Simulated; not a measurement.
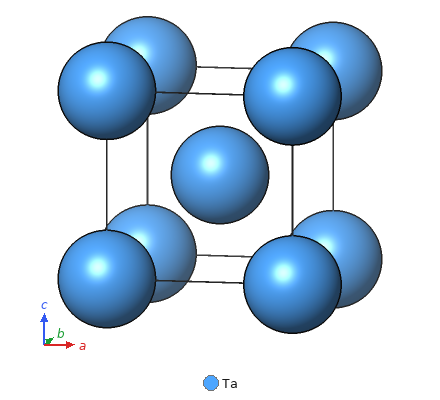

Ta (Im-3m, No. 229): a calculation's starting geometry.

```cif
data_structure
_symmetry_space_group_name_H-M 'Im-3m'
_symmetry_Int_Tables_number 229
_cell_length_a 3.3043
_cell_length_b 3.3043
_cell_length_c 3.3043
_cell_angle_alpha 90.000
_cell_angle_beta 90.000
_cell_angle_gamma 90.000
_cell_volume 36.08
loop_
_atom_site_label
_atom_site_type_symbol
_atom_site_symmetry_multiplicity
_atom_site_Wyckoff_symbol
_atom_site_fract_x
_atom_site_fract_y
_atom_site_fract_z
_atom_site_occupancy
Ta1 Ta 2 a 0.00000 0.00000 0.00000 1
```

What will a projected-potential map along [001] show? Computed as the sum of neutral-atom potentials (tabulated electron scattering factors, B = 0.3 Å²) projected along the beam and smoothed by 0.25 Å; brighter is more positive. The display is stretched by a gamma of 0.7; percentages refer to the linear signal.

The columns repeat on a square net with a repeat of 2.34 Å (plane group p4mm). All columns are alike (Ta). The shortest distance between visible columns is 2.34 Å in projection. Along the beam the structure repeats every 3.30 Å (by the cell; the image doesn't show it).

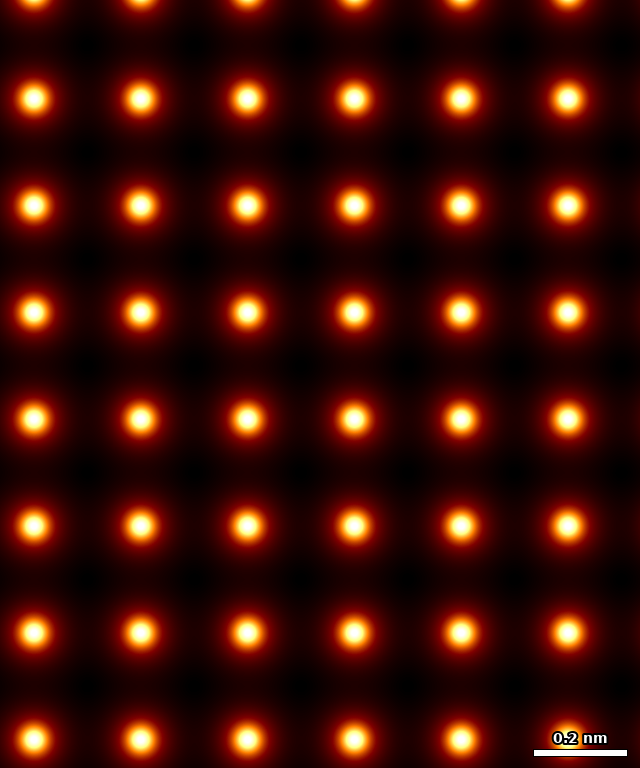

The simulated image.

What mean inner potential do neutral atoms give for this crystal?

About 34 V (the sum of the forward scattering factors over the cell volume; bonding usually lowers the true value).

Timing: a run of the r2SCAN single point behind this took 16 s on 2 threads (processor not recorded). The program was a development build.
